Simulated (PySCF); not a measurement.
## NMR shielding calculation of C7H7ClO2P (charge −1)

The run: NMR shielding calculation of C7H7ClO2P, charge −1. Method and program: GIAO PBE0/pcSseg-1 NMR shielding, non-relativistic, gas phase (PySCF 2.14.0).

The geometry comes from this level: GFN2-xTB. Figures and captions count atoms from 1; the log counts them from 0 in places.

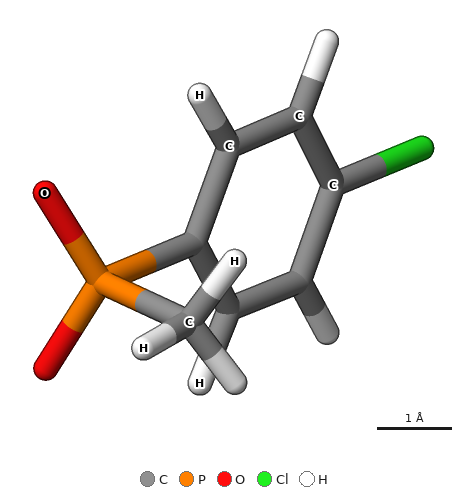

Fig. 1: The input geometry (stick view, seen at an oblique angle).

Input:
```
{"job": {"kind": "nmr", "xc": "PBE0", "basis": "pcSseg-1"}, "charge": -1, "multiplicity": 1}
C      2.605210    -0.261746     0.620775
P      1.798936     0.068852    -1.031657
O      2.157496     1.436035    -1.499066
O      2.005245    -1.098050    -1.932786
C      0.043478     0.071877    -0.435265
C     -0.549662     1.250489    -0.017548
C     -1.858636     1.265623     0.432019
C     -2.565299     0.076595     0.452029
Cl    -4.214592     0.078479     1.016665
C     -2.000038    -1.113122     0.029387
C     -0.689237    -1.102112    -0.414908
H      3.677536    -0.293941     0.434198
H      2.388072     0.536015     1.326119
H      2.283404    -1.217061     1.026762
H      0.031757     2.159294    -0.061845
H     -2.329248     2.182219     0.759384
H     -2.578624    -2.026212     0.048047
H     -0.214556    -2.006917    -0.763968
```

The first line tells a small driver script what to run in PySCF; the rest is the geometry in Å.

Command:
```bash
OMP_NUM_THREADS=1 python <driver script> task.json out
```

Log:
```
coarse grid: 17368 points
cycle   1  E = -1221.8405198655  dE =  2.143e+00  |g| = 1.246e+00  |ddm| = 4.518e+00
cycle   2  E = -1215.9260786564  dE =  5.914e+00  |g| = 3.688e+00  |ddm| = 1.141e+01
cycle   3  E = -1221.9022152651  dE = -5.976e+00  |g| = 8.875e-01  |ddm| = 1.133e+01
cycle   4  E = -1222.1215470953  dE = -2.193e-01  |g| = 3.491e-01  |ddm| = 1.207e+00
cycle   5  E = -1222.1337256007  dE = -1.218e-02  |g| = 2.706e-01  |ddm| = 6.678e-01
cycle   6  E = -1222.1536084514  dE = -1.988e-02  |g| = 4.828e-02  |ddm| = 3.355e-01
cycle   7  E = -1222.1541002438  dE = -4.918e-04  |g| = 2.084e-02  |ddm| = 8.517e-02
cycle   8  E = -1222.1542037550  dE = -1.035e-04  |g| = 3.809e-03  |ddm| = 2.808e-02
cycle   9  E = -1222.1542068153  dE = -3.060e-06  |g| = 1.653e-03  |ddm| = 7.078e-03
final grid: 162152 points
cycle  10  E = -1222.2404279056  dE = -3.319e-05  |g| = 1.134e-02  |ddm| = 5.195e-02
cycle  11  E = -1222.2403892129  dE =  3.869e-05  |g| = 1.784e-02  |ddm| = 3.343e-02
cycle  12  E = -1222.2404543325  dE = -6.512e-05  |g| = 2.115e-03  |ddm| = 2.199e-02
cycle  13  E = -1222.2404551402  dE = -8.077e-07  |g| = 4.859e-04  |ddm| = 2.435e-03
cycle  14  E = -1222.2404551871  dE = -4.686e-08  |g| = 1.959e-04  |ddm| = 7.168e-04
cycle  15  E = -1222.2404551965  dE = -9.441e-09  |g| = 4.954e-05  |ddm| = 2.365e-04
cycle  16  E = -1222.2404551971  dE = -6.116e-10  |g| = 1.195e-05  |ddm| = 6.867e-05
```

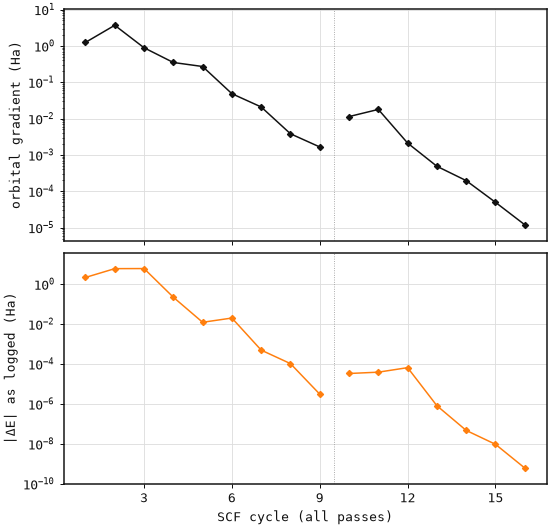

Fig. 2: Convergence of the self-consistent field: orbital gradient and size of the energy change against the SCF cycle. The dotted line marks the change from a coarse to the final integration grid. The first 9 cycles use a coarse grid, the final grid takes over at cycle 10, and the field converges after 16 cycles in all.

```
converged SCF energy = -1222.2404551971

GIAO shielding tensors (ppm)
atom      isotropic    diamagn.    paramagn.     s11        s22        s33       span
  0 C      161.102     256.072     -94.971    148.079    151.253    183.973     35.894
  1 P      331.773     963.182    -631.409    206.021    280.531    508.766    302.745
  2 O      188.910     400.331    -211.421    140.458    193.183    233.088     92.629
  3 O      188.861     400.318    -211.457    140.395    193.024    233.164     92.769
  4 C       26.998     268.880    -241.882    -55.574    -41.766    178.334    233.908
  5 C       47.422     252.518    -205.096    -57.333     27.702    171.898    229.230
  6 C       57.419     252.068    -194.650    -38.879     56.769    154.366    193.245
  7 C       48.622     256.842    -208.220    -47.597     76.849    116.614    164.211
  8 Cl     747.881    1145.512    -397.631    592.732    604.525   1046.385    453.652
  9 C       57.406     252.093    -194.688    -38.914     56.789    154.342    193.256
 10 C       47.416     252.527    -205.111    -57.341     27.704    171.886    229.227
 11 H       31.096      28.491       2.605     28.115     28.730     36.442      8.327
 12 H       31.377      33.572      -2.195     27.711     31.025     35.396      7.685
 13 H       31.377      33.576      -2.200     27.704     31.027     35.398      7.694
 14 H       23.529      34.355     -10.826     19.186     22.152     29.250     10.064
 15 H       24.625      31.788      -7.163     20.222     24.322     29.331      9.109
 16 H       24.624      31.795      -7.171     20.221     24.319     29.330      9.109
 17 H       23.533      34.361     -10.828     19.195     22.153     29.251     10.056
```

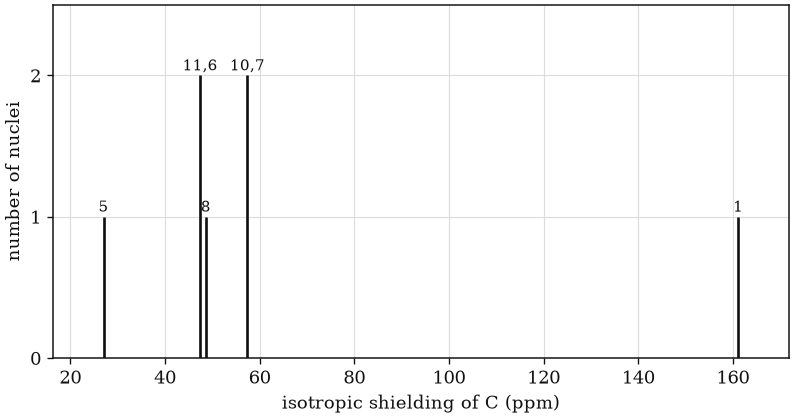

Fig. 3: Isotropic shieldings of the carbon nuclei in this fixed geometry, labelled by atom number; shielding grows to the right, so chemical shift grows to the left. The least shielded is C5 (27.0 ppm), the most shielded C1 (161.1 ppm).

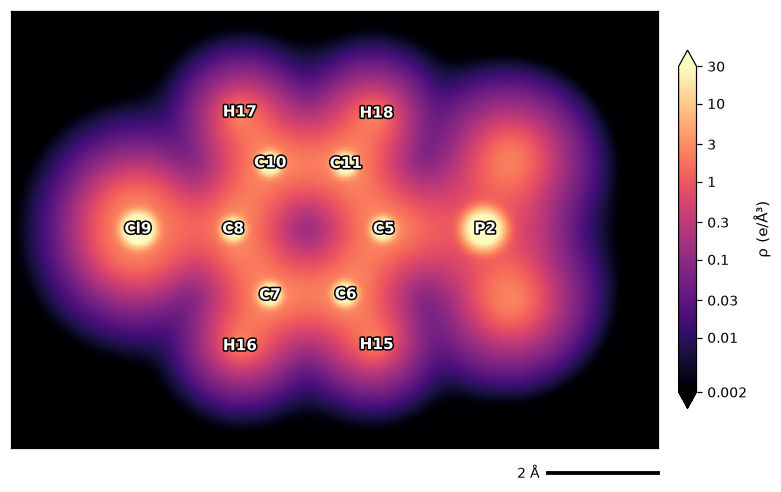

Fig. 4: Total electron density on the plane of atoms C5, C6 and C7. The section cuts through P, C, Cl and H sites. C–C (1.38 Å): ρ at the midpoint is about 2.1 e/Å³. C–Cl (1.74 Å): ρ at the midpoint is about 1.4 e/Å³. C–P (1.85 Å): ρ at the midpoint is about 1.1 e/Å³. C–H (1.08 Å): ρ is about 2.1 e/Å³ halfway.

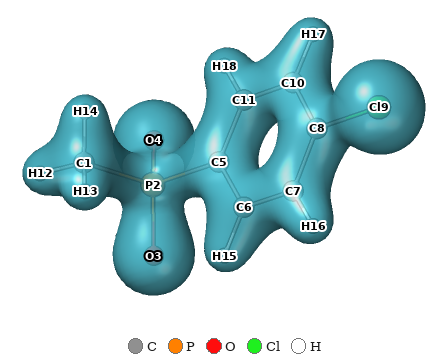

Fig. 5: Isosurface of the electron density at 0.6 e/Å³ (cyan), seen at a tilt. At this value the surface is in one piece. On the grid the lowest density along these lines, outside the cores, is 2.1 e/Å³ (C–C, 1.38 Å), 1.6 e/Å³ (P–O, 1.49 Å), 1.3 e/Å³ (C–Cl, 1.74 Å) and 1 e/Å³ (C–P, 1.85 Å).

Results in brief:

```csv
quantity,value
outcome,converged
total energy,−1222.240455 hartree
HOMO,−2.41 eV
LUMO,2.80 eV
"isotropic shielding, C",27.0 to 161.1 ppm
"isotropic shielding, P",331.8 ppm
"isotropic shielding, O",188.9 ppm
"isotropic shielding, Cl",747.9 ppm
"isotropic shielding, H",23.5 to 31.4 ppm
hardware,"1 CPU thread, shared host"
wall time,1.7 min
peak memory,1.1 GiB
```

Hardware: one thread of Arm Neoverse N1. The machine was shared with other jobs.
